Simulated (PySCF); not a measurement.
# Geometry relaxation of Si₃H₈S₂

Si₃H₈S₂, SMILES [SiH3]S[SiH2]S[SiH3], computed with PBE0-D3(BJ)/def2-SVP geometry optimisation, gas phase (PySCF 2.14.0).

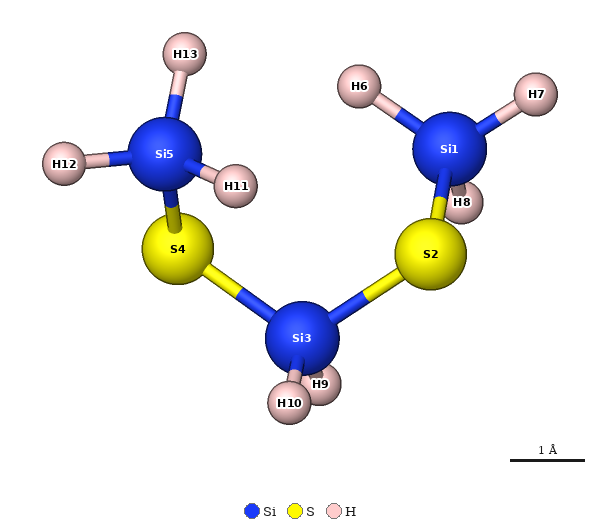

**Figure 1.** The structure as given in the input (ball-and-stick view, seen at a tilt; atoms are numbered from 1 in the order of the input). Bond lengths as drawn: H–Si 1.44 to 1.49 Å and S–Si 2.11 to 2.17 Å.

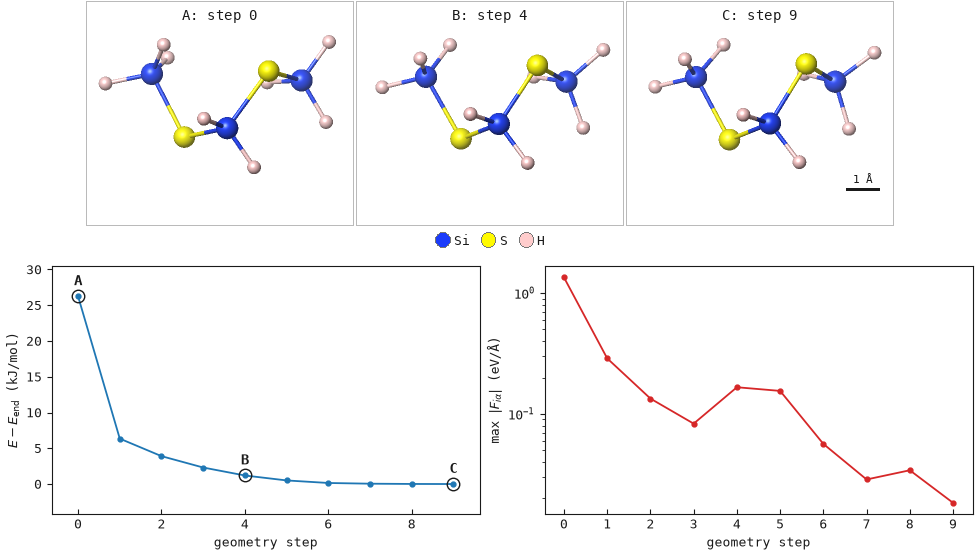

**Figure 2.** Frames of the relaxation (ball-and-stick view, seen at a tilt) above the curves, on which the letters mark them (steps are counted from 0).

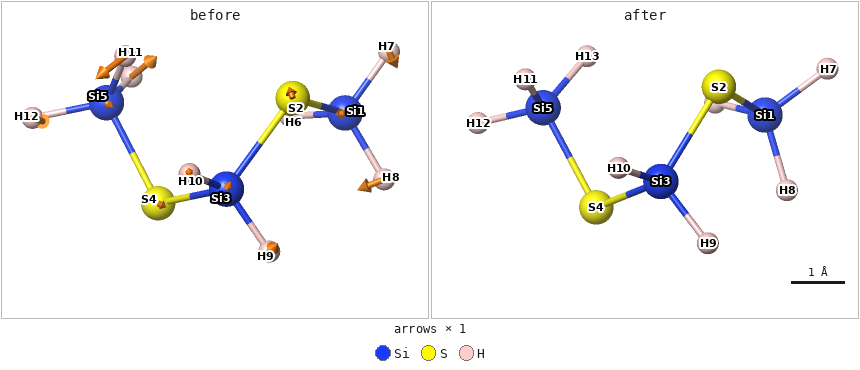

**Figure 3.** Before (left) and after (right) the relaxation, at one scale (ball-and-stick view, seen at a tilt). The orange arrows give the displacements, at true length. The largest move after the best rigid fit is that of H13, 0.88 Å. By element the largest moves are H 0.88 Å, S 0.24 Å, Si 0.23 Å. Among the contacts that change: Si1–H7 1.441 → 1.490 Å, Si3–S4 2.109 → 2.145 Å, Si5–H11 1.457 → 1.492 Å, Si1–H8 1.469 → 1.492 Å. Among the angles that change: Si3–S4–Si5 105.8° → 98.1°, Si1–S2–Si3 104.8° → 98.0°, H9–Si3–H10 117.3° → 111.1°. Over 9 geometry steps the energy falls by 26.3 kJ/mol. Largest force component: 1.3 eV/Å at the start, 0.018 eV/Å at the end. (Atoms are counted from 1 in the order of the input.)

The input and output of the run follow.

### The input
```
{"job": {"xc": "PBE0", "basis": "def2-SVP", "d3": "d3bj", "grid": 2, "kind": "geom", "shake": 0.01}, "charge": 0, "multiplicity": 1}
Si     2.140357     0.757695     0.788153
S      1.338193    -1.202761     0.454891
Si     0.241429    -1.041605    -1.396461
S     -1.209364     0.488473    -1.349453
Si    -2.362340     0.154166     0.462893
H      0.990034     1.703864     0.906925
H      2.867865     0.617733     2.023544
H      2.978231     1.130348    -0.359177
H      1.136001    -0.614967    -2.443826
H     -0.344001    -2.351842    -1.521812
H     -1.954258    -1.112477     1.055693
H     -3.743034     0.158016     0.053005
H     -2.068904     1.295985     1.333029
```

The first line tells a small driver script what to run in PySCF; the rest is the geometry in Å.

Run as:
```bash
OMP_NUM_THREADS=1 python <driver script> task.json out
```

### The program's output
```
step   0  E = -1668.59501211  max force = 0.026137
step   1  E = -1668.60259430  max force = 0.005598
step   2  E = -1668.60352721  max force = 0.002603
step   3  E = -1668.60413288  max force = 0.001616
step   4  E = -1668.60455714  max force = 0.003233
step   5  E = -1668.60482024  max force = 0.003014
step   6  E = -1668.60495616  max force = 0.001099
step   7  E = -1668.60499394  max force = 0.000558
step   8  E = -1668.60500786  max force = 0.000665
step   9  E = -1668.60501222  max force = 0.000358
optimisation converged
```

### Trajectory as extended XYZ (Å, eV, eV/Å), 10 frames, from step=0 to step=9
```
13
Properties=species:S:1:pos:R:3:forces:R:3 step=0 energy=-45404.78299
Si    2.1404    0.7577    0.7882   -1.1263  -0.1197  -0.7558
S     1.3382   -1.2028    0.4549   -0.0829  -0.4350   0.0472
Si    0.2414   -1.0416   -1.3965    0.2124   0.5653   1.3440
S    -1.2094    0.4885   -1.3495   -0.4364   0.4847  -0.1262
Si   -2.3623    0.1542    0.4629    1.0464   0.2207  -0.6460
H     0.9900    1.7039    0.9069    0.1598   0.1269   0.0837
H     2.8679    0.6177    2.0235    0.5725   0.0451   0.8004
H     2.9782    1.1303   -0.3592    0.3621   0.2403  -0.2352
H     1.1360   -0.6150   -2.4438    0.5053   0.0767  -0.8492
H    -0.3440   -2.3518   -1.5218   -0.3021  -0.9101  -0.2708
H    -1.9543   -1.1125    1.0557    0.0831  -0.5539   0.3386
H    -3.7430    0.1580    0.0530   -1.0011  -0.0317  -0.1536
H    -2.0689    1.2960    1.3330    0.0072   0.2906   0.4228
13
Properties=species:S:1:pos:R:3:forces:R:3 step=1 energy=-45404.98931
Si    1.9754    0.8670    0.8446    0.1593  -0.0128   0.0744
S     1.2962   -1.1738    0.6334   -0.0054   0.1594  -0.0062
Si    0.3511   -1.0527   -1.2814   -0.0397  -0.1452  -0.2879
S    -1.1265    0.4870   -1.4688    0.0333  -0.0109   0.0326
Si   -2.3052    0.0724    0.2887    0.0097   0.0790   0.2160
H     0.8490    1.8300    0.9850   -0.0557  -0.0263  -0.0221
H     2.7797    0.8399    2.0965    0.0084   0.0311   0.0402
H     2.8563    1.2738   -0.2919   -0.0870  -0.0372  -0.0306
H     1.2918   -0.7446   -2.3933    0.1168   0.0425   0.0591
H    -0.2178   -2.4098   -1.4999   -0.0710  -0.0328   0.0691
H    -1.9532   -1.2505    0.8794    0.0157  -0.0245  -0.0772
H    -3.7412    0.0865   -0.0913   -0.0790   0.0188  -0.0652
H    -2.0573    1.1451    1.2977   -0.0054  -0.0412  -0.0024
13
Properties=species:S:1:pos:R:3:forces:R:3 step=2 energy=-45405.01469
Si    1.9790    0.8837    0.8351    0.0181   0.0017   0.0268
S     1.3091   -1.1613    0.6495   -0.0019   0.0345   0.0608
Si    0.3608   -1.0663   -1.2679    0.0161  -0.0415  -0.1339
S    -1.0801    0.5122   -1.4282   -0.0180  -0.0055  -0.0268
Si   -2.3098    0.0680    0.2920    0.0100   0.0054   0.0738
H     0.8292    1.8204    0.9786    0.0005  -0.0055   0.0098
H     2.8120    0.8979    2.0708   -0.0041   0.0039  -0.0081
H     2.8076    1.2782   -0.3415   -0.0229  -0.0034  -0.0218
H     1.3310   -0.7721   -2.3607    0.0169   0.0074   0.0279
H    -0.2417   -2.4150   -1.4638   -0.0291   0.0208   0.0406
H    -2.0419   -1.3163    0.7760    0.0001  -0.0201  -0.0332
H    -3.7363    0.1936   -0.1204    0.0098   0.0251  -0.0197
H    -2.0206    1.0475    1.3792    0.0044  -0.0226   0.0038
13
Properties=species:S:1:pos:R:3:forces:R:3 step=3 energy=-45405.03117
Si    1.9521    0.9118    0.8283   -0.0763   0.0079  -0.0355
S     1.3028   -1.1421    0.6823   -0.0077  -0.0600   0.0628
Si    0.3697   -1.0865   -1.2502    0.0831   0.0595   0.0551
S    -1.0222    0.5346   -1.4062   -0.0620   0.0065  -0.0796
Si   -2.2825    0.0574    0.2856    0.0144  -0.0284  -0.0305
H     0.7866    1.8223    1.0108    0.0289   0.0159   0.0310
H     2.8390    0.9627    2.0247    0.0062  -0.0127  -0.0199
H     2.7029    1.3010   -0.4006    0.0161   0.0161  -0.0026
H     1.3699   -0.8303   -2.3254   -0.0351  -0.0259  -0.0125
H    -0.2816   -2.4175   -1.4051    0.0056   0.0201  -0.0083
H    -2.1406   -1.3908    0.6122   -0.0219  -0.0033   0.0064
H    -3.6865    0.3565   -0.1207    0.0367   0.0159   0.0166
H    -1.9112    0.8914    1.4630    0.0120  -0.0116   0.0168
13
Properties=species:S:1:pos:R:3:forces:R:3 step=4 energy=-45405.04272
Si    1.9077    0.9415    0.8266   -0.0920   0.0073  -0.0585
S     1.2914   -1.1251    0.7172   -0.0266  -0.0898   0.0196
Si    0.3833   -1.1092   -1.2332    0.1156   0.1032   0.1662
S    -0.9759    0.5372   -1.4135   -0.0733  -0.0050  -0.0654
Si   -2.2443    0.0466    0.2711    0.0015  -0.0038  -0.0766
H     0.7407    1.8297    1.0898    0.0286   0.0173   0.0314
H     2.8708    1.0126    1.9613    0.0118  -0.0129  -0.0193
H     2.5615    1.3424   -0.4531    0.0312   0.0187   0.0085
H     1.4054   -0.8990   -2.2969   -0.0488  -0.0350  -0.0318
H    -0.3051   -2.4246   -1.3505    0.0263   0.0031  -0.0448
H    -2.2541   -1.4343    0.4502   -0.0231   0.0029   0.0297
H    -3.6094    0.5329   -0.0837    0.0344   0.0011   0.0262
H    -1.7738    0.7197    1.5133    0.0144  -0.0072   0.0148
13
Properties=species:S:1:pos:R:3:forces:R:3 step=5 energy=-45405.04988
Si    1.8620    0.9578    0.8287   -0.0305   0.0093  -0.0404
S     1.2797   -1.1204    0.7386   -0.0387  -0.0552  -0.0285
Si    0.4007   -1.1261   -1.2259    0.0770   0.0749   0.1550
S    -0.9614    0.5158   -1.4427   -0.0446  -0.0222  -0.0077
Si   -2.2135    0.0442    0.2603   -0.0103   0.0174  -0.0636
H     0.7047    1.8303    1.1741    0.0095   0.0033   0.0139
H     2.8896    1.0333    1.9050    0.0107  -0.0012  -0.0098
H     2.4383    1.3811   -0.4810    0.0227   0.0068   0.0107
H     1.4317   -0.9406   -2.2845   -0.0291  -0.0173  -0.0262
H    -0.2923   -2.4396   -1.3331    0.0254  -0.0120  -0.0475
H    -2.3414   -1.4379    0.3738   -0.0123   0.0032   0.0261
H    -3.5402    0.6572   -0.0338    0.0130  -0.0032   0.0135
H    -1.6598    0.6155    1.5192    0.0073  -0.0038   0.0045
13
Properties=species:S:1:pos:R:3:forces:R:3 step=6 energy=-45405.05358
Si    1.8729    0.9597    0.8276    0.0211   0.0044   0.0018
S     1.2762   -1.1163    0.7497   -0.0382   0.0010  -0.0378
Si    0.4077   -1.1206   -1.2158    0.0098   0.0145   0.0565
S    -0.9874    0.4924   -1.4558   -0.0089  -0.0293   0.0246
Si   -2.2350    0.0385    0.2541    0.0138   0.0189  -0.0215
H     0.7342    1.8458    1.1982   -0.0106  -0.0082  -0.0039
H     2.9208    1.0225    1.8849    0.0055   0.0069  -0.0007
H     2.4398    1.3820   -0.4866   -0.0033  -0.0066  -0.0009
H     1.4324   -0.9246   -2.2781    0.0011   0.0113  -0.0076
H    -0.2587   -2.4463   -1.3408    0.0098  -0.0132  -0.0160
H    -2.3832   -1.4401    0.3871   -0.0012  -0.0008   0.0051
H    -3.5550    0.6665   -0.0321   -0.0048   0.0040  -0.0026
H    -1.6663    0.6110    1.5063    0.0058  -0.0030   0.0029
13
Properties=species:S:1:pos:R:3:forces:R:3 step=7 energy=-45405.05460
Si    1.8631    0.9570    0.8260    0.0287   0.0115   0.0105
S     1.2679   -1.1199    0.7521   -0.0159   0.0066  -0.0059
Si    0.4142   -1.1224   -1.2160   -0.0123  -0.0129  -0.0125
S    -0.9959    0.4764   -1.4622   -0.0008  -0.0152   0.0126
Si   -2.2324    0.0412    0.2582    0.0099   0.0089   0.0087
H     0.7223    1.8402    1.1972   -0.0050  -0.0060  -0.0050
H     2.9146    1.0254    1.8797   -0.0008   0.0043   0.0002
H     2.4270    1.3763   -0.4904   -0.0066  -0.0062  -0.0029
H     1.4398   -0.9088   -2.2745    0.0085   0.0131   0.0040
H    -0.2325   -2.4565   -1.3584    0.0027  -0.0039  -0.0013
H    -2.3950   -1.4347    0.4047   -0.0009  -0.0002  -0.0031
H    -3.5483    0.6814   -0.0200   -0.0051   0.0029  -0.0048
H    -1.6464    0.6146    1.5023   -0.0023  -0.0029  -0.0006
13
Properties=species:S:1:pos:R:3:forces:R:3 step=8 energy=-45405.05498
Si    1.8680    0.9578    0.8229    0.0149   0.0009   0.0064
S     1.2585   -1.1160    0.7590    0.0020   0.0042   0.0117
Si    0.4163   -1.1208   -1.2126   -0.0120  -0.0131  -0.0342
S    -1.0054    0.4667   -1.4616   -0.0002  -0.0041  -0.0001
Si   -2.2399    0.0381    0.2607    0.0049   0.0036   0.0140
H     0.7301    1.8476    1.1867   -0.0035   0.0000  -0.0023
H     2.9200    1.0290    1.8758   -0.0029   0.0009   0.0005
H     2.4331    1.3634   -0.4971   -0.0051  -0.0017  -0.0028
H     1.4457   -0.8912   -2.2644    0.0059   0.0083   0.0075
H    -0.2150   -2.4613   -1.3667    0.0001   0.0008   0.0068
H    -2.4131   -1.4367    0.4077    0.0002  -0.0004  -0.0036
H    -3.5517    0.6876   -0.0163   -0.0021   0.0008  -0.0026
H    -1.6484    0.6064    1.5045   -0.0023  -0.0003  -0.0012
13
Properties=species:S:1:pos:R:3:forces:R:3 step=9 energy=-45405.05510
Si    1.8666    0.9576    0.8219    0.0012  -0.0032  -0.0003
S     1.2536   -1.1154    0.7600    0.0050   0.0013   0.0103
Si    0.4170   -1.1215   -1.2146   -0.0054  -0.0035  -0.0184
S    -1.0097    0.4613   -1.4634    0.0001   0.0004  -0.0041
Si   -2.2392    0.0381    0.2637    0.0007  -0.0023   0.0076
H     0.7276    1.8484    1.1802    0.0009   0.0020  -0.0005
H     2.9162    1.0309    1.8768   -0.0014   0.0000   0.0005
H     2.4331    1.3582   -0.4990   -0.0013   0.0013  -0.0008
H     1.4499   -0.8830   -2.2612    0.0017   0.0020   0.0045
H    -0.2071   -2.4649   -1.3721   -0.0004   0.0013   0.0040
H    -2.4142   -1.4361    0.4137   -0.0003   0.0004  -0.0013
H    -3.5509    0.6887   -0.0125    0.0005  -0.0003  -0.0004
H    -1.6445    0.6083    1.5051   -0.0014   0.0008  -0.0011
```

### Results in brief

| quantity | value |
| --- | --- |
| outcome | converged |
| total energy | −1668.605012 hartree |
| dipole moment | 0.30 D |
| point group | C2 |
| hardware | 1 CPU thread, shared host |
| wall time | 2.2 min |
| peak memory | 0.69 GiB |

Hardware: one thread of Arm Neoverse V1. The machine was shared with other jobs.
